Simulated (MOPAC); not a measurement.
## Property calculation of C$_{6}$H$_{5}$Cl$_{3}$Si

- system: C$_{6}$H$_{5}$Cl$_{3}$Si
- method: PM3, closed shell (MOPAC 23.2.5)

The geometry was optimised with PM3.

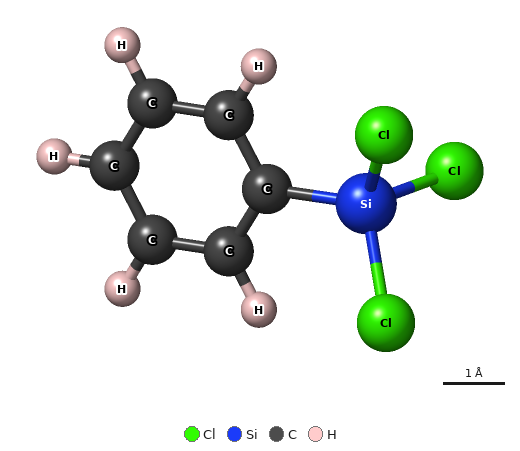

Figure 1. The input geometry (ball-and-stick view, seen at a tilt).

**The input (input.mop)**
```
pm3 1scf prtint esp enpart aux(precision=6) threads=1
C6H5Cl3Si

Cl -0.725387 1 -3.484016 1 -0.886479 1
Si 0.538829 1 -1.898246 1 -1.288980 1
Cl 2.484588 1 -2.513105 1 -0.959655 1
Cl 0.371519 1 -1.494145 1 -3.309650 1
C 0.126036 1 -0.464615 1 -0.285044 1
C 1.109473 1 0.461558 1 0.046772 1
C 0.786947 1 1.582359 1 0.805370 1
C -0.522642 1 1.775739 1 1.234617 1
C -1.507062 1 0.847413 1 0.909672 1
C -1.180770 1 -0.272205 1 0.151026 1
H 2.142206 1 0.297446 1 -0.287646 1
H 1.562465 1 2.310640 1 1.064741 1
H -0.778344 1 2.658250 1 1.830642 1
H -2.536669 1 0.997221 1 1.251000 1
H -1.949800 1 -1.014239 1 -0.101278 1
```

Run on 1 thread of Arm Neoverse N1, 98 GiB of memory available, shared host.

Command:
```bash
mopac input.mop
```

**What the program printed**
```
MOPAC v23.2.5
PM3 CALCULATION RESULTS

 *  PM3        - The PM3 Hamiltonian to be used
 *  ESP        - ELECTROSTATIC POTENTIAL CALCULATION
 *  1SCF       - DO 1 SCF AND THEN STOP
 *  THREADS=1  - MULTI-THREADING NOT USED
 *  PRTINT     - INTERATOMIC DISTANCES TO BE PRINTED
 *  AUX        - OUTPUT AUXILIARY INFORMATION
 *  ENPART     - ENERGY TO BE PARTITIONED INTO COMPONENTS
pm3 1scf prtint esp enpart aux(precision=6) threads=1
 C6H5Cl3Si

   ATOM   CHEMICAL          X               Y               Z
  NUMBER   SYMBOL      (ANGSTROMS)     (ANGSTROMS)     (ANGSTROMS)

     1      Cl         -0.72538700  *  -3.48401600  *  -0.88647900  *
     2      Si          0.53882900  *  -1.89824600  *  -1.28898000  *
     3      Cl          2.48458800  *  -2.51310500  *  -0.95965500  *
     4      Cl          0.37151900  *  -1.49414500  *  -3.30965000  *
     5       C          0.12603600  *  -0.46461500  *  -0.28504400  *
     6       C          1.10947300  *   0.46155800  *   0.04677200  *
     7       C          0.78694700  *   1.58235900  *   0.80537000  *
     8       C         -0.52264200  *   1.77573900  *   1.23461700  *
     9       C         -1.50706200  *   0.84741300  *   0.90967200  *
    10       C         -1.18077000  *  -0.27220500  *   0.15102600  *
    11       H          2.14220600  *   0.29744600  *  -0.28764600  *
    12       H          1.56246500  *   2.31064000  *   1.06474100  *
    13       H         -0.77834400  *   2.65825000  *   1.83064200  *
    14       H         -2.53666900  *   0.99722100  *   1.25100000  *
    15       H         -1.94980000  *  -1.01423900  *  -0.10127800  *

          CARTESIAN COORDINATES

    NO.       ATOM           X           Y           Z

     1        Cl         -0.7254     -3.4840     -0.8865
     2        Si          0.5388     -1.8982     -1.2890
     3        Cl          2.4846     -2.5131     -0.9597
     4        Cl          0.3715     -1.4941     -3.3096
     5         C          0.1260     -0.4646     -0.2850
     6         C          1.1095      0.4616      0.0468
     7         C          0.7869      1.5824      0.8054
     8         C         -0.5226      1.7757      1.2346
     9         C         -1.5071      0.8474      0.9097
    10         C         -1.1808     -0.2722      0.1510
    11         H          2.1422      0.2974     -0.2876
    12         H          1.5625      2.3106      1.0647
    13         H         -0.7783      2.6583      1.8306
    14         H         -2.5367      0.9972      1.2510
    15         H         -1.9498     -1.0142     -0.1013

           Empirical Formula: C6 H5 Cl3 Si  =    15 atoms

      MOLECULAR POINT GROUP   :   Cs

      RHF CALCULATION, NO. OF DOUBLY OCCUPIED LEVELS = 27

            INTERATOMIC DISTANCES

                 Cl  1      Si  2      Cl  3      Cl  4       C  5       C  6
 ------------------------------------------------------------------------------
    Cl    1   0.000000
    Si    2   2.067587   0.000000
    Cl    3   3.354394   2.066999   0.000000
    Cl    4   3.321829   2.067462   3.320515   0.000000
     C    5   3.194280   1.798217   3.195963   3.204440   0.000000
     C    6   4.450306   2.771018   3.428186   3.954102   1.391060   0.000000
     C    7   5.551366   4.069702   4.771805   5.154692   2.411619   1.391290
     C    8   5.674960   4.581859   5.679124   5.669394   2.783763   2.408702
     C    9   4.753783   4.069199   5.542629   5.178285   2.411591   2.782038
     C   10   3.405807   2.770315   4.437352   3.984848   1.391014   2.407175
     H   11   4.783424   2.897335   2.909986   3.934163   2.155385   1.097864
     H   12   6.528366   4.929762   5.311968   5.918618   3.404011   2.158835
     H   13   6.716620   5.677028   6.721264   6.707248   3.878958   3.401691
     H   14   5.284983   4.928886   6.513248   5.955165   3.403879   3.877042
     H   15   2.866274   2.895752   4.758908   3.989045   2.155215   3.399860

                  C  7       C  8       C  9       C 10       H 11       H 12
 ------------------------------------------------------------------------------
     C    7   0.000000
     C    8   1.391644   0.000000
     C    9   2.411120   1.391568   0.000000
     C   10   2.781993   2.408605   1.391242   0.000000
     H   11   2.163888   3.406472   3.879844   3.399868   0.000000
     H   12   1.095032   2.159317   3.403979   3.877022   2.493592   0.000000
     H   13   2.158439   1.095196   2.158320   3.401562   4.311630   2.487333
     H   14   3.404026   2.159320   1.095006   2.158668   4.974835   4.308441
     H   15   3.879963   3.406666   2.164205   1.098034   4.301135   4.974980

                  H 13       H 14       H 15
 ------------------------------------------
     H   13   0.000000
     H   14   2.487310   0.000000
     H   15   4.311821   2.493801   0.000000

 -------------------------------------------------------------------------------
 pm3 1scf prtint esp enpart aux(precision=6) threads=1
 C6H5Cl3Si

     1SCF WAS SPECIFIED, SO BFGS WAS NOT USED
     SCF FIELD WAS ACHIEVED

                              PM3 CALCULATION

          FINAL HEAT OF FORMATION =       -101.07575 KCAL/MOL =    -422.90095 KJ/MOL

          COSMO AREA              =        200.75 SQUARE ANGSTROMS
          COSMO VOLUME            =        212.75 CUBIC ANGSTROMS

          IONIZATION POTENTIAL    =         10.083671 EV
          HOMO LUMO ENERGIES (EV) =        -10.084 -1.206
          NO. OF FILLED LEVELS    =         27
          MOLECULAR WEIGHT        =        211.5500         POINT GROUP:  Cs

          MOLECULAR DIMENSIONS (Angstroms)

            Atom       Atom       Distance
            H    13   Cl     3     6.72126
            H    12   Cl     1     5.03313
           Cl     3   Cl     4     2.89907

          SCF CALCULATIONS        =          1

          WALL-CLOCK TIME         =      0.020 SECONDS
          COMPUTATION TIME        =      0.019 SECONDS

   ATOM   CHEMICAL          X               Y               Z
  NUMBER   SYMBOL      (ANGSTROMS)     (ANGSTROMS)     (ANGSTROMS)

     1      Cl         -0.72538700  *  -3.48401600  *  -0.88647900  *
     2      Si          0.53882900  *  -1.89824600  *  -1.28898000  *
     3      Cl          2.48458800  *  -2.51310500  *  -0.95965500  *
     4      Cl          0.37151900  *  -1.49414500  *  -3.30965000  *
     5       C          0.12603600  *  -0.46461500  *  -0.28504400  *
     6       C          1.10947300  *   0.46155800  *   0.04677200  *
     7       C          0.78694700  *   1.58235900  *   0.80537000  *
     8       C         -0.52264200  *   1.77573900  *   1.23461700  *
     9       C         -1.50706200  *   0.84741300  *   0.90967200  *
    10       C         -1.18077000  *  -0.27220500  *   0.15102600  *
    11       H          2.14220600  *   0.29744600  *  -0.28764600  *
    12       H          1.56246500  *   2.31064000  *   1.06474100  *
    13       H         -0.77834400  *   2.65825000  *   1.83064200  *
    14       H         -2.53666900  *   0.99722100  *   1.25100000  *
    15       H         -1.94980000  *  -1.01423900  *  -0.10127800  *

                             CARTESIAN COORDINATES

   1   Cl       -0.725387000    -3.484016000    -0.886479000
   2   Si        0.538829000    -1.898246000    -1.288980000
   3   Cl        2.484588000    -2.513105000    -0.959655000
   4   Cl        0.371519000    -1.494145000    -3.309650000
   5    C        0.126036000    -0.464615000    -0.285044000
   6    C        1.109473000     0.461558000     0.046772000
   7    C        0.786947000     1.582359000     0.805370000
   8    C       -0.522642000     1.775739000     1.234617000
   9    C       -1.507062000     0.847413000     0.909672000
  10    C       -1.180770000    -0.272205000     0.151026000
  11    H        2.142206000     0.297446000    -0.287646000
  12    H        1.562465000     2.310640000     1.064741000
  13    H       -0.778344000     2.658250000     1.830642000
  14    H       -2.536669000     0.997221000     1.251000000
  15    H       -1.949800000    -1.014239000    -0.101278000

            INTERATOMIC DISTANCES

                 Cl  1      Si  2      Cl  3      Cl  4       C  5       C  6
 ------------------------------------------------------------------------------
    Cl    1   0.000000
    Si    2   2.067587   0.000000
    Cl    3   3.354394   2.066999   0.000000
    Cl    4   3.321829   2.067462   3.320515   0.000000
     C    5   3.194280   1.798217   3.195963   3.204440   0.000000
     C    6   4.450306   2.771018   3.428186   3.954102   1.391060   0.000000
     C    7   5.551366   4.069702   4.771805   5.154692   2.411619   1.391290
     C    8   5.674960   4.581859   5.679124   5.669394   2.783763   2.408702
     C    9   4.753783   4.069199   5.542629   5.178285   2.411591   2.782038
     C   10   3.405807   2.770315   4.437352   3.984848   1.391014   2.407175
     H   11   4.783424   2.897335   2.909986   3.934163   2.155385   1.097864
     H   12   6.528366   4.929762   5.311968   5.918618   3.404011   2.158835
     H   13   6.716620   5.677028   6.721264   6.707248   3.878958   3.401691
     H   14   5.284983   4.928886   6.513248   5.955165   3.403879   3.877042
     H   15   2.866274   2.895752   4.758908   3.989045   2.155215   3.399860

                  C  7       C  8       C  9       C 10       H 11       H 12
 ------------------------------------------------------------------------------
     C    7   0.000000
     C    8   1.391644   0.000000
     C    9   2.411120   1.391568   0.000000
     C   10   2.781993   2.408605   1.391242   0.000000
     H   11   2.163888   3.406472   3.879844   3.399868   0.000000
     H   12   1.095032   2.159317   3.403979   3.877022   2.493592   0.000000
     H   13   2.158439   1.095196   2.158320   3.401562   4.311630   2.487333
     H   14   3.404026   2.159320   1.095006   2.158668   4.974835   4.308441
     H   15   3.879963   3.406666   2.164205   1.098034   4.301135   4.974980

                  H 13       H 14       H 15
 ------------------------------------------
     H   13   0.000000
     H   14   2.487310   0.000000
     H   15   4.311821   2.493801   0.000000

           Empirical Formula: C6 H5 Cl3 Si  =    15 atoms

      MOLECULAR POINT GROUP   :   Cs

                  EIGENVALUES
 -55.65540 -55.15089 -55.01519 -39.70259 -29.96521 -29.77077 -21.92036 -21.56386
 -18.74422 -16.79500 -15.45785 -15.18524 -14.99862 -14.21712 -14.04528 -12.96474
 -12.90156 -12.75316 -12.46337 -11.05962 -11.05086 -10.90723 -10.77400 -10.76514
 -10.65650 -10.14081 -10.08367  -1.20645  -0.60687  -0.05574   0.07144   0.50751
   0.53452   2.48747   2.97046   3.13812   3.22724   3.47627   3.67114   4.54578
   4.57954   4.70760   4.90627   5.67614   5.90931

              NET ATOMIC CHARGES AND DIPOLE CONTRIBUTIONS

  ATOM NO.   TYPE          CHARGE      No. of ELECS.   s-Pop       p-Pop
    1         Cl          -0.282825        7.2828     1.97146     5.31137
    2         Si           1.042193        2.9578     0.95390     2.00391
    3         Cl          -0.282307        7.2823     1.97146     5.31085
    4         Cl          -0.280482        7.2805     1.97178     5.30870
    5          C          -0.348759        4.3488     1.22871     3.12005
    6          C          -0.034091        4.0341     1.17626     2.85783
    7          C          -0.121237        4.1212     1.18207     2.93916
    8          C          -0.068979        4.0690     1.18018     2.88880
    9          C          -0.121131        4.1211     1.18204     2.93909
   10          C          -0.034928        4.0349     1.17656     2.85837
   11          H           0.107438        0.8926     0.89256
   12          H           0.107051        0.8929     0.89295
   13          H           0.102796        0.8972     0.89720
   14          H           0.107053        0.8929     0.89295
   15          H           0.108207        0.8918     0.89179
 DIPOLE           X         Y         Z       TOTAL
 POINT-CHG.    -0.583     2.037     1.443     2.563
 HYBRID        -0.175     0.614     0.442     0.777
 SUM           -0.758     2.651     1.884     3.339

          ATOMIC ORBITAL ELECTRON POPULATIONS

     Atom    s        px        py        pz
    1 Cl   1.97146   1.74256   1.63063   1.93817
    2 Si   0.95390   0.63887   0.69233   0.67270
    3 Cl   1.97146   1.45381   1.91183   1.94521
    4 Cl   1.97178   1.95198   1.94019   1.41653
    5  C   1.22871   0.98418   1.06578   1.07009
    6  C   1.17626   0.97464   0.93291   0.95029
    7  C   1.18207   0.96676   0.97967   0.99273
    8  C   1.18018   0.94219   0.97441   0.97220
    9  C   1.18204   0.98355   0.96111   0.99443
   10  C   1.17656   0.95129   0.95938   0.94769
   11  H   0.89256
   12  H   0.89295
   13  H   0.89720
   14  H   0.89295
   15  H   0.89179

            For more detail of energy partitioning, add keyword 'LARGE'

                    Total contribution from hydrogen bonds:         0.000 disp.:    0.000 Tot:     0.000 kcal/mol

***  SUMMARY OF ENERGY PARTITION  ***
 ---------------------------------------
     ONE-CENTER TERMS

 ELECTRON-NUCLEAR  (ONE-ELECTRON)        -2554.2115 EV
 ELECTRON-ELECTRON (TWO-ELECTRON)          952.3473 EV

 TOTAL OF ONE-CENTER TERMS               -1601.8643 EV
 ---------------------------------------
     TWO-CENTER TERMS

 RESONANCE ENERGY                         -190.1921 EV
 EXCHANGE ENERGY                           -88.4527 EV

 EXCHANGE + RESONANCE ENERGY:             -278.6448 EV

 ELECTRON-ELECTRON REPULSION              5471.9954 EV
 ELECTRON-NUCLEAR ATTRACTION            -11036.7928 EV
 NUCLEAR-NUCLEAR REPULSION                5630.5729 EV

 TOTAL ELECTROSTATIC INTERACTION            65.7755 EV

 GRAND TOTAL OF TWO-CENTER TERMS          -212.8693 EV
 ---------------------------------------
 ETOT (EONE + ETWO)                      -1814.7336 EV

NAICAS DUMPED:   6.67 PERCENT COMPLETE
NAICAS DUMPED:  13.33 PERCENT COMPLETE
NAICAS DUMPED:  20.00 PERCENT COMPLETE
NAICAS DUMPED:  26.67 PERCENT COMPLETE
NAICAS DUMPED:  33.33 PERCENT COMPLETE
NAICAS DUMPED:  40.00 PERCENT COMPLETE
NAICAS DUMPED:  46.67 PERCENT COMPLETE
NAICAS DUMPED:  53.33 PERCENT COMPLETE
NAICAS DUMPED:  60.00 PERCENT COMPLETE
NAICAS DUMPED:  66.67 PERCENT COMPLETE
NAICAS DUMPED:  73.33 PERCENT COMPLETE
NAICAS DUMPED:  80.00 PERCENT COMPLETE
NAICAS DUMPED:  86.67 PERCENT COMPLETE
NAICAS DUMPED:  93.33 PERCENT COMPLETE
NAICAS DUMPED: 100.00 PERCENT COMPLETE

            ELECTROSTATIC POTENTIAL CHARGES

               ATOM NO.    TYPE    CHARGE
                    1         Cl    -0.1907
                    2         Si     0.5795
                    3         Cl    -0.1895
                    4         Cl    -0.1905
                    5          C     0.0567
                    6          C    -0.2327
                    7          C    -0.1552
                    8          C    -0.1253
                    9          C    -0.1528
                   10          C    -0.2353
                   11          H     0.1853
                   12          H     0.1575
                   13          H     0.1492
                   14          H     0.1569
                   15          H     0.1869

            THE NUMBER OF POINTS IS:      1091
            THE RMS DEVIATION IS:       0.9802
            THE RRMS DEVIATION IS:      0.1631

     DIPOLE MOMENT EVALUATED FROM THE POINT CHARGES

             X        Y        Z       TOTAL
          -0.6058   2.1179   1.5290   2.6815

         TIME TO CALCULATE ESP:    0.39 SECONDS

 *                    *
 * JOB ENDED NORMALLY *
 *                    *

 TOTAL JOB TIME:             0.42 SECONDS

 == MOPAC DONE ==
```

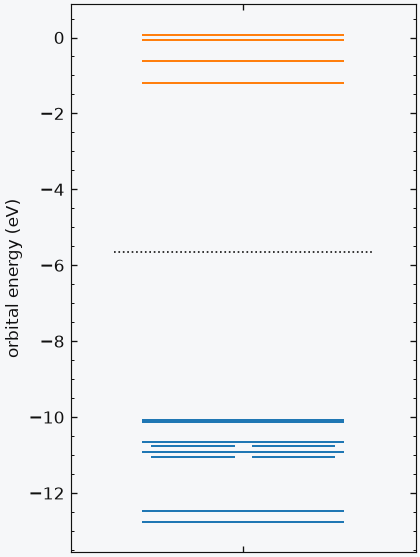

Figure 2. Orbital energies near the frontier; the dotted line parts filled from empty levels, and levels within 0.02 eV of each other stand side by side. Highest filled −10.08 eV, lowest empty −1.21 eV, 8.87 eV apart.

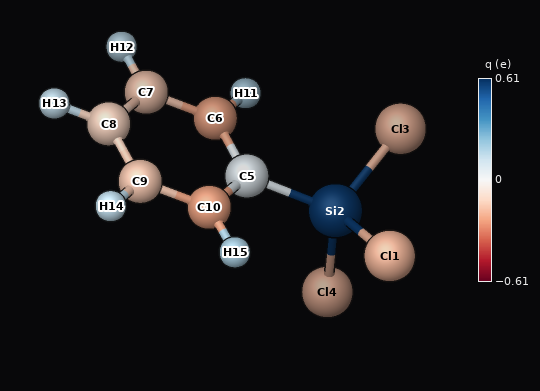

Figure 3. ESP-fitted charges, as the colour of each atom (ball-and-stick view, seen at a tilt; atoms are numbered from 1 in the order of the input). By element: Cl −0.19, Si +0.58, C −0.24 to +0.06 and H +0.15 to +0.19 e.

**Key numbers**

- outcome: converged
- heat of formation: −101.08 kcal/mol
- basis functions: 45
- HOMO: −10.08 eV
- LUMO: −1.21 eV
- dipole moment: 3.34 D
- peak memory: 0.11 GiB

**Notes**

MOPAC's energies along a path are heats of formation.
